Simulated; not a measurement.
# K4Mn2O: what the fields show

```
K O Mn
1.0
     0.00000   -4.77827    0.00000
    -4.77827    0.00000    0.00000
     0.00000    0.00000  -15.34896
K O Mn
8 2 4
Direct
  0.00000 0.50000 0.50000
  0.50000 0.00000 0.00000
  0.50000 0.00000 0.50000
  0.00000 0.50000 0.00000
  0.50000 0.50000 0.34470
  0.00000 0.00000 0.84470
  0.50000 0.50000 0.65530
  0.00000 0.00000 0.15530
  0.50000 0.50000 0.50000
  0.00000 0.00000 0.00000
  0.50000 0.50000 0.14610
  0.00000 0.00000 0.64610
  0.50000 0.50000 0.85390
  0.00000 0.00000 0.35390
```

Space group I4/mmm; built by placing these elements on a known structure type; not relaxed (largest force 0.5 eV/Å); computed pressure about 10 GPa in this cell; not the lowest SCF solution found, which lies 21 meV/atom lower; spin-polarised.

Computed with DFT, PAW plane waves, r2SCAN.

The density is the valence pseudo-density of a PAW calculation; it isn't the true density close to the nuclei.

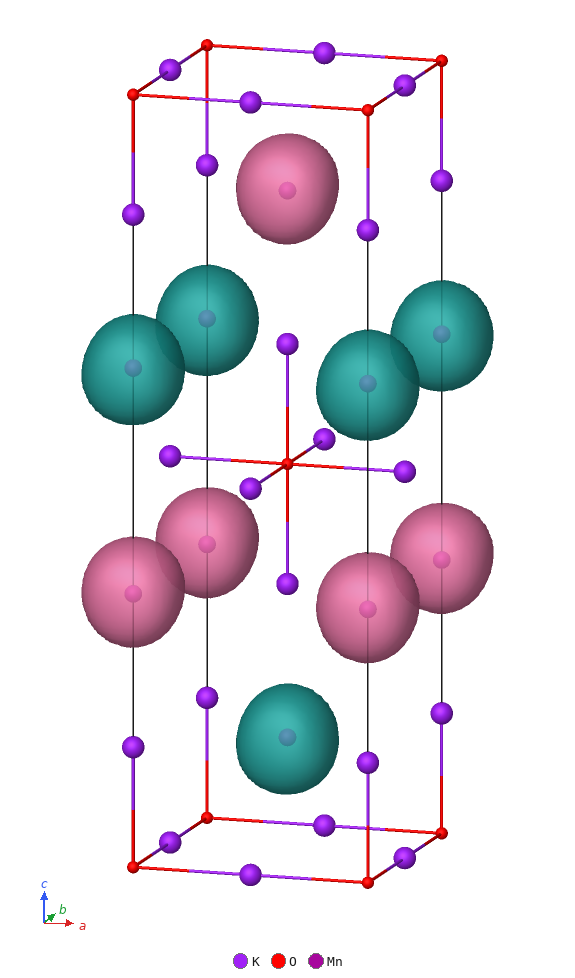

Figure 1. Isosurfaces of the magnetisation density (up minus down) at +0.15 (teal) and −0.15 e/Å³ (pink), seen slightly off an axis. Sticks mark near contacts.

**Which atoms carry the moments, and with what signs?**

The largest spin moments sit on Mn: +4.5 μB (×2) and −4.5 μB (×2) in one cell of 14 atoms: antiferromagnetic in this solution, which needn't be the ground state, with every nearest magnetic neighbour opposed. The cell of the calculation (7 atoms) carries 0.0 μB of net spin moment.

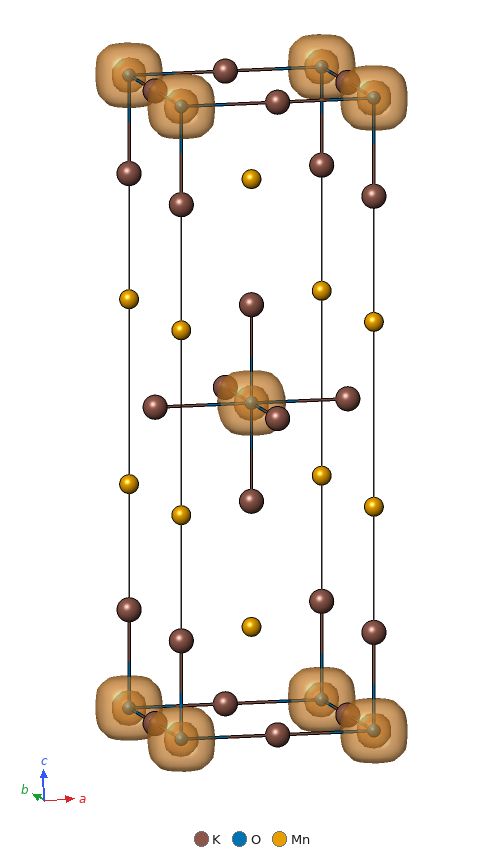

Figure 2. Isosurface of the electron localisation function at 0.75 (orange), seen slightly off an axis. Only the valence region is drawn (cores and ρ < 0.01 e/Å³ removed). Sticks mark near contacts.

**What do the ELF domains correspond to?**

The ELF exceeds this value in two regions wrapped around O (the valence shell of each), counted in one cell of 14 atoms. Regions shared between cells count once. Along the contacts the grid gives the following. K–O (2.38 Å): the ELF peaks at about 0.80 in the valence shell of O, 0.7 Å from its nucleus, and drops to about 0.05 between the two atoms: no shared electron pair shows on this line. K–Mn (3.05 Å): the ELF is about 0.05 at the midpoint: no shared electron pair shows on this line.

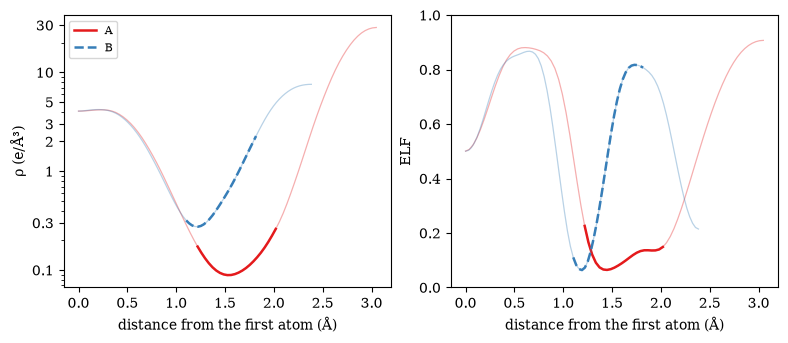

Figure 3. Valence electron density and ELF along straight lines between neighbouring atoms. Thin, pale parts lie inside the atomic spheres.

**Which curve belongs to which contact (K–Mn and K–O)? The first atom named is at distance zero.**

Curve A: K–Mn (3.05 Å): the density is about 0.09 e/Å³ at the midpoint; the ELF is about 0.05 at the midpoint (no localised pair shows between them). Curve B: K–O (2.38 Å): the density is about 0.28 e/Å³ at the midpoint; the ELF peaks at about 0.80 in the valence shell of O, 0.7 Å from its nucleus, and drops to about 0.05 between the two atoms: no localised pair shows between them.

**How much charge does the calculation move between the atoms?**

Electrons move from K towards O and Mn. Bader charges: K +0.63, O −1.43 and Mn −0.55 e.

**Does the calculation make it a metal, or give it a gap?**

It has no gap at the Fermi level in this calculation; for some compounds with open d or f shells that is a failure of the functional, or of the magnetic order tried, and not a property.

Time and hardware: the run behind this (7 atoms in its input) needed 11 min (wall time) on one thread of Arm Neoverse V1, with a peak memory of 1.4 GiB. The command was `dft run input.yaml --threads 1 --pin off --max-ram 2560MiB --backend cpu --events-out ev --progress --plain --runs-dir out`. The host was shared, so the time is rough. The program was a development build.
